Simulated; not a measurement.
# Stack of Ti2CCl2 MXene under Ti2CO2 MXene, upper layer turned by 180° in a perpendicular field

Aim: how the stack of Ti2CCl2 MXene under Ti2CO2 MXene, upper layer turned by 180° screens a field along its normal, and what the field does to its bands. A positive field points along +c.

Calculated with an electronic-structure code; plane-wave DFT, PBEsol-D3(BJ), built-in PAW.

### 1. The starting structure

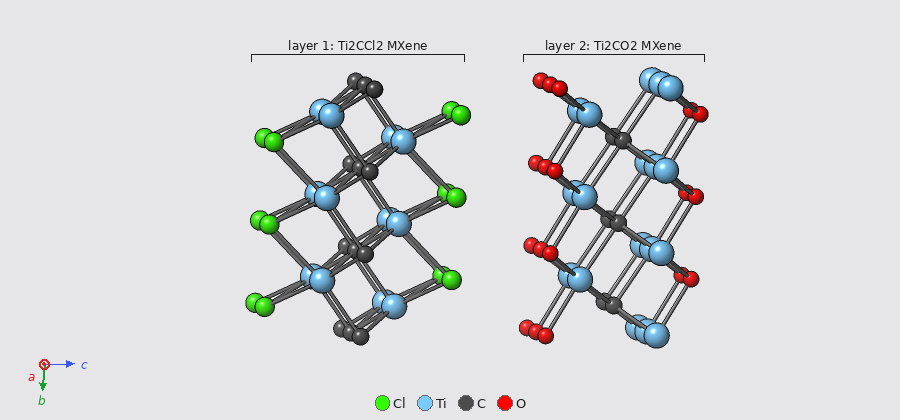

Start, viewed from the side, with the c axis across the page; chlorine green, titanium blue, carbon dark grey, oxygen red. 2×3×1 cells are drawn. Bonds to atoms that aren't drawn are left out. Some periodic images of atoms are drawn too.

The cell holds 10 atoms: 2 Cl, 4 Ti, 2 C and 2 O. Its edges and angles: a = 3.100 Å, b = 3.100 Å, c = 31.465 Å, α = 90.0°, β = 90.0°, γ = 120.0°. Regions: layer 1: Ti2CCl2 MXene, 5 atoms (2 Cl, 2 Ti and 1 C); layer 2: Ti2CO2 MXene, 5 atoms (2 O, 2 Ti and 1 C). Vacuum lies along c.

Coordinates:

```cif
data_structure
_symmetry_space_group_name_H-M 'P 1'
_symmetry_Int_Tables_number 1
_cell_length_a 3.1002
_cell_length_b 3.1002
_cell_length_c 31.4647
_cell_angle_alpha 90.000
_cell_angle_beta 90.000
_cell_angle_gamma 120.000
_cell_volume 261.91
loop_
_atom_site_label
_atom_site_type_symbol
_atom_site_fract_x
_atom_site_fract_y
_atom_site_fract_z
_atom_site_occupancy
Cl1 Cl 0.33333 0.66667 0.28604 1
Ti2 Ti 0.66667 0.33333 0.33967 1
C3 C 0.00000 0.00000 0.37855 1
Ti4 Ti 0.33333 0.66667 0.41742 1
Cl5 Cl 0.66667 0.33333 0.47106 1
O6 O 0.00000 0.00000 0.56640 1
Ti7 Ti 0.66667 0.33333 0.60131 1
C8 C 0.33333 0.66667 0.64018 1
Ti9 Ti 0.00000 0.00000 0.67906 1
O10 O 0.66667 0.33333 0.71396 1
```

### 2. Relaxation

The starting cell is a guess, so the in-plane lattice and the atoms are relaxed first, with the slab cut off from its images along the normal. The program lengthens the vector along the normal by itself, so c and the volume that it reports differ from the typed ones.

input.yaml reads:

```yaml
crystal:
  lattice:
    - [3.10024, 0.0, 0.0]
    - [-1.55012, 2.6848865978, 0.0]
    - [0.0, 0.0, 31.4646722297]
  atoms:
    - { symbol: Cl, position: [0.3333333333, 0.6666666667, 0.2860350788] }
    - { symbol: Ti, position: [0.6666666667, 0.3333333333, 0.3396677333] }
    - { symbol: C, position: [0.0, 0.0, 0.3785453703] }
    - { symbol: Ti, position: [0.3333333333, 0.6666666667, 0.4174230074] }
    - { symbol: Cl, position: [0.6666666667, 0.3333333333, 0.4710556619] }
    - { symbol: O, position: [0.0, 0.0, 0.5664006882] }
    - { symbol: Ti, position: [0.6666666667, 0.3333333333, 0.6013051676] }
    - { symbol: C, position: [0.3333333333, 0.6666666667, 0.6401828047] }
    - { symbol: Ti, position: [0.0, 0.0, 0.6790604417] }
    - { symbol: O, position: [0.6666666667, 0.3333333333, 0.7139649212] }
  periodic: [true, true, false]
kpoints:
  mp_grid: { grid: [12, 12, 1] }
hamiltonian:
  xc: pbesol
  dispersion: d3bj
scf:
  occupations: { method: fermi_dirac, width: 0.05 }
  convergence: { dr2_threshold: 1.0e-09 }
relax:
  f_tol: 0.004
  max_steps: 90
  cell: {}
output:
  write_potential: true
  write_density: true
  volumetric_format: npy
```

Started as:

```bash
$ dft run input.yaml --threads 4 --pin off --max-ram 6144MiB --backend cpu --events-out ev --progress --plain --runs-dir out
```

Numbers of over 12 decimals in the logs are rounded to 6 here.

Output:

```text
Warning: crystal.periodic: the lattice vector that does not repeat stood 0.000° off the slab's normal, 31.465 Å along it as the deck builds it. The run solves the slab on a vector along the normal, 50.729 Å long, with every atom where it was (on the deck's vector they left 18.00 Å outside them, and the widest stretch free of ions among them is 3.00 Å). A fractional position that the run reports is one of the run's ce [...]
Warning: relax.cell: scf.convergence.dr2_threshold = 1e-9 eV is looser than the 1.81623071488e-10 eV advised for a relaxation that steers and ends on the stress (1e-10 eV for each atom of the cell: 10, times the square of relax.cell.stress_2d_tol = 0.05 N/m over 23.5 Å (the atoms' height at the walk's start and 5 Å past either face), 2.131e-2 GPa, over a crystal's default 0.05). What an SCF threshold leaves in a stress goes as its square root, and in the free energy as the threshold itself, and one threshold admits the most on a small cell: [figures from the program's tests cut] Set scf.convergence.dr2_threshold to 1.81623071488e-10 eV or tighter. [rest of the remark cut]
crystal.periodic: the lattice vector that does not repeat stood 0.000° off the slab's normal, 31.465 Å along it as the deck builds it. The run solves the slab on a vector along the normal, 50.729 Å long, with every atom where it was (on the deck's vector they left 18.00 Å outside them, and the widest stretch free of ions among them is 3.00 Å). A fractional position that the run reports is one of the run's cell, which [...]
Engine: dft, aarch64-unknown-linux-gnu
Pseudopotentials: kind: paw
Pseudopotential: Cl, paw, valence charge 7, recommended cutoff 420 eV (normal), Cl.paw
Pseudopotential: Ti, paw, valence charge 12, recommended cutoff 420 eV (normal), Ti.paw
Pseudopotential: C, paw, valence charge 4, recommended cutoff 420 eV (normal), C.paw
Pseudopotential: O, paw, valence charge 6, recommended cutoff 420 eV (normal), O.paw
Functional definition: PBEsol
  exchange = pbesol_x
  correlation = pbesol_c
Crystal: 10 atoms, lattice volume = 422.261 Å³
Basis set: ecut = 420 eV, 8221 PW (Γ), exchange–correlation on 48×48×720 points (8 copies of the dense FFT grid, shifted against one another)
Bands: 51, of which v1, the nominal top of the filled ones, is band 41 counted from 1 (40 counted from 0)
Symmetry: 6 space group operations
Space group: P3m1 (ITA 156), of the structure as read, at distance tolerance 7.5e-5 Å
k-points: 19 of 144 (time reversal used)
Non-local potential: Cl, projectors of the file, l = 0: 2, l = 1: 2, l = 2: 2
Non-local potential: Ti, projectors of the file, l = 0: 3, l = 1: 2, l = 2: 3, l = 3: 1
Non-local potential: C, projectors of the file, l = 0: 2, l = 1: 2, l = 2: 1
Non-local potential: O, projectors of the file, l = 0: 2, l = 1: 2, l = 2: 1
PAW form: soft (Blöchl's): semilocal exchange-correlation on the pseudo side does not see the compensation charge
PAW frozen core: Cl, regenerated for the run's functional, and the local potential with it (the file was generated under x = pbe(κ = 0.804, μ = 0.219515), c = pbe(β = 0.066725))
PAW frozen core: Ti, regenerated for the run's functional, and the local potential with it (the file was generated under x = pbe(κ = 0.804, μ = 0.219515), c = pbe(β = 0.066725))
PAW frozen core: C, regenerated for the run's functional, and the local potential with it (the file was generated under x = pbe(κ = 0.804, μ = 0.219515), c = pbe(β = 0.066725))
PAW frozen core: O, regenerated for the run's functional, and the local potential with it (the file was generated under x = pbe(κ = 0.804, μ = 0.219515), c = pbe(β = 0.066725))
PAW one-centre angular grid: Cl, 110 points (default); XC on 64 Gauss nodes
PAW one-centre angular grid: Ti, 590 points (default); XC on 64 Gauss nodes
PAW one-centre angular grid: C, 110 points (default); XC on 64 Gauss nodes
PAW one-centre angular grid: O, 110 points (default); XC on 64 Gauss nodes
Initial density: superposition of atomic densities (neutral atoms: chi_scale 0, normalization atom), corrected by the library's trained network
Initial wavefunctions: pseudopotential atomic-orbital guess
Functional: x = pbesol(κ = 0.804, μ = 0.123457), c = pbesol(β = 0.046)
SCF iter   1: F=—  HF=-13646.712980 eV  |F-HF|=—  |Δ(HF+E_count)|=         —  Δρ=1.54e-2  dr2=3.25e1  ethr=1.77e-3  ⟨swp⟩=11.1  Hψ=5765  notcnv=0  defer=3
preconditioner: auto → LDOS  [metal: Δε(μ)=0.028 eV  Ē_g=7.833 eV  σ=0.050 eV  W_gap=0.14  n_scr=32 (ndim 8)  ℏωp=12.8 eV  f_vac=0.676  D(μ)=3.09/eV (n_scr^D=18)  β→1.0]
SCF iter   2: F=—  HF=-13646.381984 eV  |F-HF|=—  |Δ(HF+E_count)|=   3.31e-1  Δρ=4.39e-3  dr2=8.00e-1  ethr=1.77e-3  ⟨swp⟩=2.9  Hψ=1819  notcnv=0  defer=19
SCF iter   3: F=—  HF=-13646.421531 eV  |F-HF|=—  |Δ(HF+E_count)|=   3.95e-2  Δρ=8.67e-3  dr2=2.61e0  ethr=9.75e-4  ⟨swp⟩=3.7  Hψ=2209  notcnv=0  defer=32  recentre
SCF iter   4: F=—  HF=-13646.337589 eV  |F-HF|=—  |Δ(HF+E_count)|=   8.39e-2  Δρ=2.49e-3  dr2=2.03e-1  ethr=9.75e-4  ⟨swp⟩=3.5  Hψ=1764  notcnv=0  defer=38
SCF iter   5: F=—  HF=-13646.333354 eV  |F-HF|=—  |Δ(HF+E_count)|=   4.24e-3  Δρ=7.75e-4  dr2=4.55e-2  ethr=2.48e-4  ⟨swp⟩=2.9  Hψ=1659  notcnv=0  defer=29
SCF iter   6: F=—  HF=-13646.332390 eV  |F-HF|=—  |Δ(HF+E_count)|=   9.64e-4  Δρ=2.75e-4  dr2=4.71e-4  ethr=5.55e-5  ⟨swp⟩=2.3  Hψ=1115  notcnv=0  defer=29
SCF iter   7: F=—  HF=-13646.332712 eV  |F-HF|=—  |Δ(HF+E_count)|=   3.22e-4  Δρ=1.60e-4  dr2=1.23e-3  ethr=5.74e-7  ⟨swp⟩=3.2  Hψ=2174  notcnv=0  defer=28
SCF iter   8: F=—  HF=-13646.332714 eV  |F-HF|=—  |Δ(HF+E_count)|=   2.56e-6  Δρ=9.79e-5  dr2=8.22e-5  ethr=5.74e-7  ⟨swp⟩=2.7  Hψ=1448  notcnv=0  defer=28
SCF iter   9: F=—  HF=-13646.332725 eV  |F-HF|=—  |Δ(HF+E_count)|=   1.10e-5  Δρ=2.01e-5  dr2=1.21e-5  ethr=1.00e-7  ⟨swp⟩=2.9  Hψ=1666  notcnv=0  defer=28
SCF iter  10: F=—  HF=-13646.332734 eV  |F-HF|=—  |Δ(HF+E_count)|=   9.03e-6  Δρ=7.33e-6  dr2=4.12e-7  ethr=1.47e-8  ⟨swp⟩=2.0  Hψ=1322  notcnv=0  defer=28
SCF iter  11: F=—  HF=-13646.332786 eV  |F-HF|=—  |Δ(HF+E_count)|=   5.17e-5  Δρ=2.34e-6  dr2=5.79e-8  ethr=5.03e-10  ⟨swp⟩=3.0  Hψ=1964  notcnv=0  defer=28
SCF iter  12: F=—  HF=-13646.332786 eV  |F-HF|=—  |Δ(HF+E_count)|=   1.54e-7  Δρ=1.69e-6  dr2=1.69e-8  ethr=7.06e-11  ⟨swp⟩=3.0  Hψ=1901  notcnv=0  defer=28
SCF iter  13: F=-13646.332786 eV  HF=-13646.332786 eV  |F-HF|=2.40e-9  |Δ(HF+E_count)|=   1.05e-8  Δρ=4.12e-7  dr2=8.29e-10  ethr=1.22e-12  ⟨swp⟩=11.3  Hψ=8845  notcnv=0
SCF 1 converged in 13 iterations: F = -13646.332786 eV  dr2 = 8.29e-10
[...]
relax step   6: F+E_penalty+E_count = -13647.41607464 eV  Δ(F+E_penalty+E_count) = -1.811e-3 eV  max|allowed force component| = 2.355e-2 eV/Å  Δτ_max = 0.0235 Å  P = -0.006 N/m  Ω = 411.178 Å³  energy of the carried Pulay correction = +6.164e-3 eV  fix = [c, alpha, beta]  reactions: c -0.000 N/m  (10 SCF iters, accepted)
relax step   7: F+E_penalty+E_count = -13647.41612481 eV  Δ(F+E_penalty+E_count) = -5.016e-5 eV  max|allowed force component| = 3.899e-3 eV/Å  Δτ_max = 0.0060 Å  P = -0.002 N/m  Ω = 411.228 Å³  energy of the carried Pulay correction = +6.136e-3 eV  fix = [c, alpha, beta]  reactions: c -0.000 N/m  (8 SCF iters, accepted)
relax step   8: F+E_penalty+E_count = -13647.41110990 eV  Δ(F+E_penalty+E_count) = +5.015e-3 eV  max|allowed force component| = 3.618e-3 eV/Å  Δτ_max = 0.0000 Å  P = -0.143 N/m  Ω = 411.228 Å³  fix = [c, alpha, beta]  reactions: c -0.000 N/m  stress off target by 1.43e-1 N/m on what of the cell is left free  SCF on the basis re-selected at this cell (its energy is not comparable with the rows above)  (7 SCF iters)
relax step   9: F+E_penalty+E_count = -13647.41121728 eV  Δ(F+E_penalty+E_count) = -1.074e-4 eV  max|allowed force component| = 4.284e-3 eV/Å  Δτ_max = 0.0019 Å  P = -0.022 N/m  Ω = 411.067 Å³  energy of the carried Pulay correction = +8.774e-5 eV  fix = [c, alpha, beta]  reactions: c -0.000 N/m  (8 SCF iters, accepted)
relax step  10: F+E_penalty+E_count = -13647.41123652 eV  Δ(F+E_penalty+E_count) = -1.923e-5 eV  max|allowed force component| = 6.699e-4 eV/Å  Δτ_max = 0.0003 Å  P = +0.001 N/m  Ω = 411.034 Å³  energy of the carried Pulay correction = +1.057e-4 eV  fix = [c, alpha, beta]  reactions: c +0.000 N/m  (7 SCF iters, accepted)
iter 1 solved again at ethr=8.19e-7 eV; its pass at ethr=3.10e-3 eV (dr2=6.71e-4 eV) is discarded
SCF iter   1: F=—  HF=-13647.411074 eV  |F-HF|=—  |Δ(HF+E_count)|=         —  Δρ=3.97e-6  dr2=3.89e-8  ethr=8.19e-7  ⟨swp⟩=5.3  Hψ=9264  notcnv=0
eigensolver tolerance schedule: the retry pair's looser diagonalisation over-reported the residual by 17235.26 of it (diagonalisation noise at an unbounded share of the residual, at the tolerance the schedule requests for it); recorded, not acted on — ethr = c·dr2/N_el stays at c = 1.0e-1
SCF iter   2: F=—  HF=-13647.411112 eV  |F-HF|=—  |Δ(HF+E_count)|=   3.79e-5  Δρ=6.39e-6  dr2=1.65e-7  ethr=4.75e-11  ⟨swp⟩=6.9  Hψ=4606  notcnv=0
SCF iter   3: F=—  HF=-13647.411112 eV  |F-HF|=—  |Δ(HF+E_count)|=   6.47e-9  Δρ=2.70e-6  dr2=2.82e-8  ethr=4.75e-11  ⟨swp⟩=2.9  Hψ=1796  notcnv=0
SCF iter   4: F=—  HF=-13647.411112 eV  |F-HF|=—  |Δ(HF+E_count)|=  5.71e-10  Δρ=1.78e-6  dr2=1.02e-8  ethr=3.44e-11  ⟨swp⟩=2.7  Hψ=1601  notcnv=0
SCF iter   5: F=—  HF=-13647.411112 eV  |F-HF|=—  |Δ(HF+E_count)|=   1.67e-9  Δρ=7.49e-7  dr2=1.71e-9  ethr=1.24e-11  ⟨swp⟩=3.2  Hψ=1949  notcnv=0
SCF iter   6: F=-13647.411112 eV  HF=-13647.411112 eV  |F-HF|=4.09e-10  |Δ(HF+E_count)|=  6.51e-10  Δρ=1.50e-7  dr2=1.10e-10  ethr=1.22e-12  ⟨swp⟩=15.8  Hψ=8317  notcnv=0
SCF 11 converged in 6 iterations: F = -13647.411112 eV  dr2 = 1.10e-10
relax step  11: F+E_penalty+E_count = -13647.41111176 eV  Δ(F+E_penalty+E_count) = +1.248e-4 eV  max|allowed force component| = 6.699e-4 eV/Å  Δτ_max = 0.0000 Å  P = -0.001 N/m  Ω = 411.034 Å³  fix = [c, alpha, beta]  reactions: c -0.000 N/m  stress off target by 9.07e-4 N/m on what of the cell is left free  SCF on the basis re-selected at this cell (its energy is not comparable with the rows above)  (6 SCF iters)
basis re-selected at this cell: Δ(F+E_penalty+E_count) = +1.248e-4 eV, ΔP = -0.001 N/m vs the last step (what re-selecting the basis moved, of the pressure what is left beyond the Pulay correction that the steps carried, after the strain that the cell walked since its last selection, with what the two solves' SCF thresholds leave and, on support functions, any second-order correction that the steps lacked; it is no m [...]
WARN: The output density's exchange-correlation potential varies sharply where the density is thin. Do not read a vacuum level from v_tot or v_xc, or from such a field of the output density. On a cell that repeats whose density bears no net charge and no dipole along the vacuum's axis use v_es (v_loc + v_h of the components); under efield.dipole_correction with no amplitude use v_es + v_field, which holds any externa [...]
SCF converged after 6 iterations
Free energy (F): -13647.411112 eV
Harris-Foulkes:  -13647.411112 eV  (|F-HF|=4.09e-10)
Internal energy: -13647.386821 eV  (E = F + TS)
E sigma→0 (E₀):  -13647.398966 eV
Entropy (-TS):   -0.024291 eV (-2.429 meV/atom)
Fermi energy:    -4.852439 eV
--- Per-component energies (eV) ---
  E_band       = -2016.467806
  E_kinetic    = 1950.915692
  E_local      = -596456.657168  (includes V_loc(G=0)·N_el)
  E_nonlocal   = 234.821651
  E_hartree    = 297027.127070
  E_xc         = -849.010862
  E_vxc        = -1046.674385  (∫ρ·V_xc dr)
  E_paw        = -5863.441104  (= ΣΔE_a)
  E_vpaw       = -753.134975  (= ΣTr[D̂ρ^β])
  E_aug_tail   = 0.005669  (compensation charges beyond the density's cutoff)
  E_ewald      = 290310.705506
  E_disp       = -2.680452  (pairwise vdW)
  E_core_change = 0.827178  (= ΣΔE_core)
  E_smearing   = -0.024291  (= −TS)
  E_closure    = -0.000000  (closes the sum)
  Σ components = -13647.411112   (vs F -13647.411112, Δ=0.00e0)
--- Forces (eV/Å), atoms counted from 1 ---
  atom   1  Cl     0.00000000     0.00000000     0.00002497
  atom   2  Ti     0.00000000    -0.00000000    -0.00025297
  atom   3  C      0.00000000     0.00000000    -0.00016510
  atom   4  Ti     0.00000000     0.00000000     0.00066979
  atom   5  Cl     0.00000000     0.00000000    -0.00036033
  atom   6  O     -0.00000000    -0.00000000    -0.00020412
  atom   7  Ti     0.00000000    -0.00000000     0.00000668
  atom   8  C      0.00000000     0.00000000    -0.00003039
  atom   9  Ti    -0.00000000     0.00000000     0.00059331
  atom  10  O     -0.00000000     0.00000000    -0.00028314
  max |Σ_I F_I| component: 1.31e-6 eV/Å
--- 2D stress c σ (N/m, compression-positive) ---
       -0.000907       0.000000      -0.000000
       -0.000000      -0.000907      -0.000000
       -0.000000      -0.000000      -0.000000
  P = ½ c Tr σ = -0.0009 N/m
--- Band table (eV; the first three rows and the last of 19) ---
  k-point 0: bands = [... 37 lower, -6.1407, -5.2540, -5.2540, -4.8789, -4.8789, -4.8491, -4.6183, -4.6183, ... 6 higher]
  k-point 1: bands = [... 37 lower, -6.0838, -5.9539, -5.7301, -5.0334, -4.7113, -4.6794, -4.3831, -4.1431, ... 6 higher]
  k-point 2: bands = [... 37 lower, -7.1100, -6.3045, -6.0566, -5.4881, -4.5149, -4.3672, -4.3378, -3.8433, ... 6 higher]
  k-point 18: bands = [... 37 lower, -8.1017, -7.9411, -7.8544, -4.3820, -4.0794, -3.8437, -3.7501, -3.6705, ... 6 higher]
  the weakly bound empty levels are not read free of the cell's end (no_gap_told)
--- Relaxed structure (9 steps of the walk, 9 accepted, 2 SCFs on fresh bases) ---
  F+E_penalty+E_count = -13647.41111176 eV   max|allowed force component| = 6.699e-4 eV/Å   (the final SCF, on the basis selected at the relaxed cell)
  cell:  # Å, volume = 411.0338 Å³
    - [3.058749, 0, 0]
    - [-1.529374, 2.648954, 0]
    - [0, 0, 50.729344]
  atoms:
    - { symbol: Cl, position: [0.333333, 0.666667, 0.185975] }
    - { symbol: Ti, position: [0.666667, 0.333333, 0.219246] }
    - { symbol: C, position: [2.900309023418297e-17, -2.0909200294901385e-17, 0.241233] }
    - { symbol: Ti, position: [0.333333, 0.666667, 0.263349] }
    - { symbol: Cl, position: [0.666667, 0.333333, 0.296133] }
    - { symbol: O, position: [1.1361996033090753e-17, -2.090920029490432e-17, 0.348039] }
    - { symbol: Ti, position: [0.666667, 0.333333, 0.365548] }
    - { symbol: C, position: [0.333333, 0.666667, 0.390622] }
    - { symbol: Ti, position: [7.825068844511844e-18, -2.0909200294904365e-17, 0.415968] }
    - { symbol: O, position: [0.666667, 0.333333, 0.433198] }
```

Wall time 2.6 min (4 threads of Arm Neoverse V2, shared host); peak memory 1 GiB.

This run has no spin polarisation, although Ti can carry a moment.

The steps of the relaxation:

```csv
step,energy less that of the first step (eV),largest force component (eV/Å),volume (Å³)
1,0.0000,3.4886,422.26
2,-0.9583,0.7873,416.94
3,-1.0585,0.3087,407.14
4,-1.0784,0.2123,411.08
5,-1.0815,0.0599,411.95
6,-1.0833,0.0236,411.18
7,-1.0833,0.0039,411.23
8*,-1.0783,0.0036,411.23
9,-1.0784,0.0043,411.07
10,-1.0785,0.0007,411.03
11*,-1.0783,0.0007,411.03
```

Relaxation steps marked * repeat the geometry before them on a plane-wave basis chosen anew for their cell, so energy and pressure can jump there.

The run keeps the 6 symmetry operations that it works with, so distortions that break them were not tested.

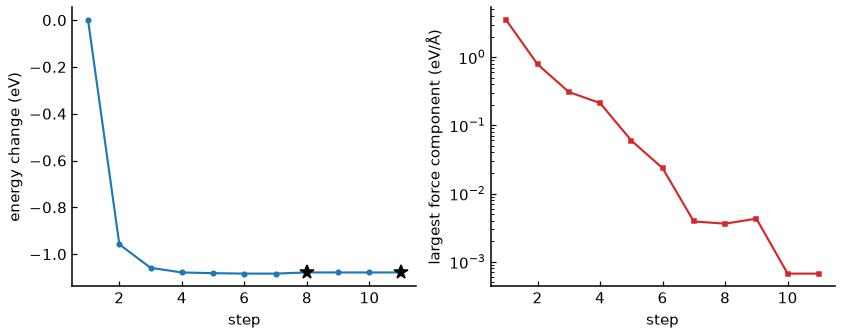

Energy and largest force along the relaxation. Stars mark steps on a basis chosen anew.

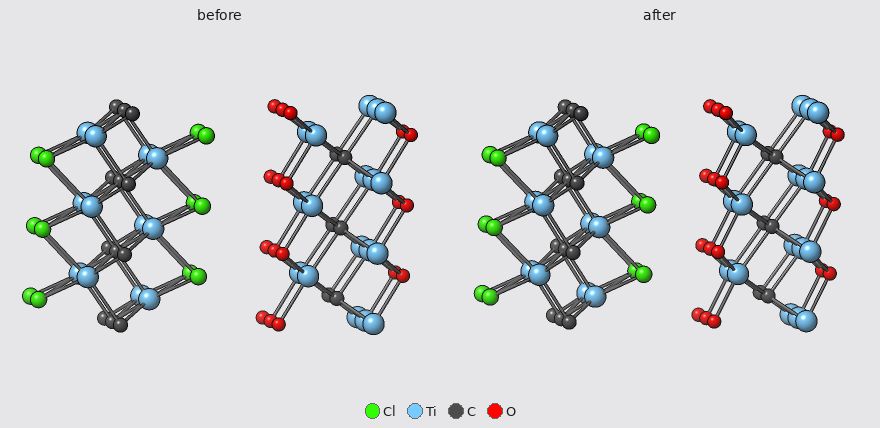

Before and after, at one scale. Bonds to atoms that aren't drawn are left out.

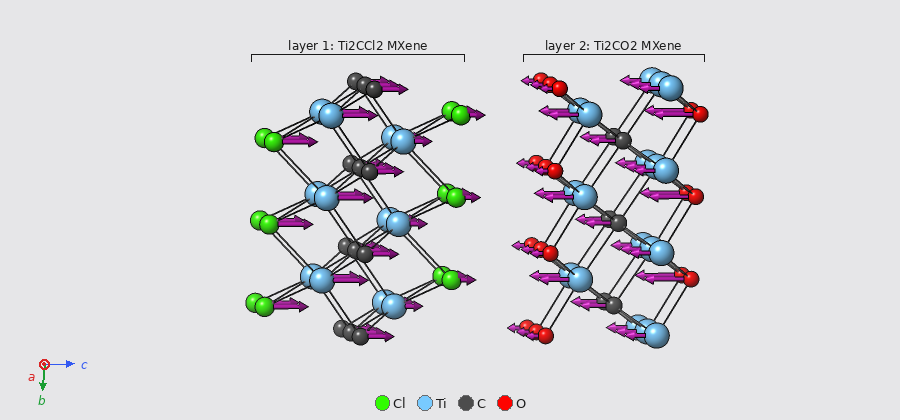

Displacements in the relaxation, exaggerated, measured against the changing cell; the longest in the cell stands for 0.49 Å. Bonds to atoms that aren't drawn are left out. 2×3×1 cells are drawn. Some periodic images of atoms are drawn too.

```
cell as run  before  after  change
      a (Å)   3.100  3.059  -1.3 %
      b (Å)   3.100  3.059  -1.3 %
```

The atoms that moved most (Å, along periodic axes as changes of fractional coordinates times the final cell, across vacuum about the mean position):

```csv
atom,dx,dy,dz,length
O10,0.000,0.000,-0.489,0.489
Ti2,0.000,0.000,0.435,0.435
Cl1,0.000,0.000,0.434,0.434
Ti7,0.000,0.000,-0.376,0.376
C8,0.000,0.000,-0.327,0.327
C3,0.000,0.000,0.327,0.327
Ti9,0.000,0.000,-0.265,0.265
Ti4,0.000,0.000,0.225,0.225
```

This step gave:

| Quantity | Value |
| --- | --- |
| energy at zero smearing | -13647.3990 eV |

The lattice constant a goes from 3.100 to 3.059 Å.

[end of part 1 of 4]

[Logs are printed without paths, hosts, clocks, repeated set-up lines and the standing remarks that a program may print on its own settings, such as how far it seeks lower states.]

[Hosts, paths, dates, database ids (printed as entryN), source tags and the programs' standing remarks are cut or masked in the printed files.]

[Maps of the electrostatic potential energy from the program leave out the sawtooth potential of an applied field or a dipole correction, so their vacuum need not be flat; planar profiles and work functions include it.]
